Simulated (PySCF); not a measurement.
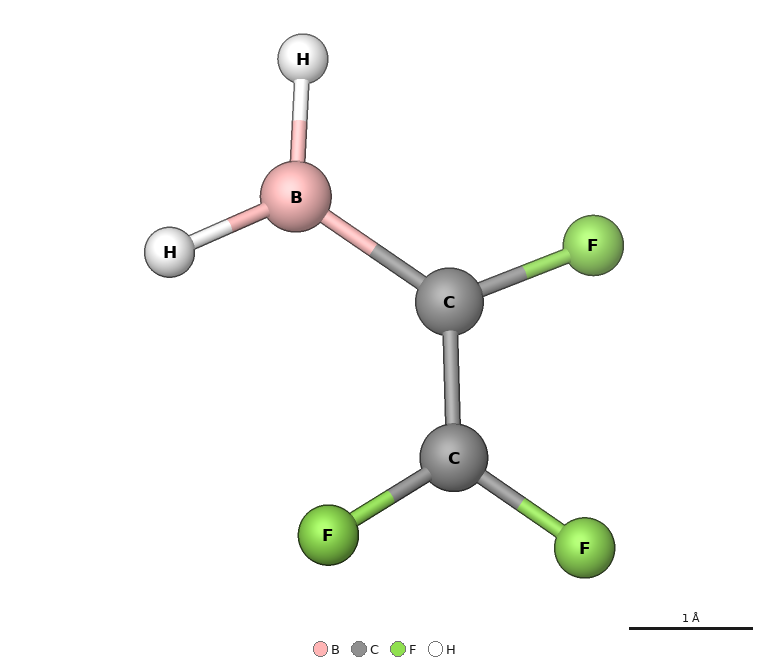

Rendered structure (ball-and-stick style). Every bond is drawn as one stick, whatever its order.

Computed geometry: PBE0-D3(BJ)/def2-SVP optimisation. No frequency run is at hand to confirm it as a minimum.

Describe the molecule.

Formula C₂H₂BF₃. As SMILES it reads `BC(F)=C(F)F`. It has no ring. Among its groups: alkene, C–F bond, B–H bond. The point group is Cs. All atoms lie on one plane. Coordination: 1 B trigonal planar; 2 C trigonal planar.

Run time: the PBE0-D3(BJ)/def2-SVP geometry optimisation behind this (8 atoms in its input) took 22 s of wall time on one thread of Arm Neoverse V1, with a peak memory of 0.38 GiB. The host was shared with other jobs.
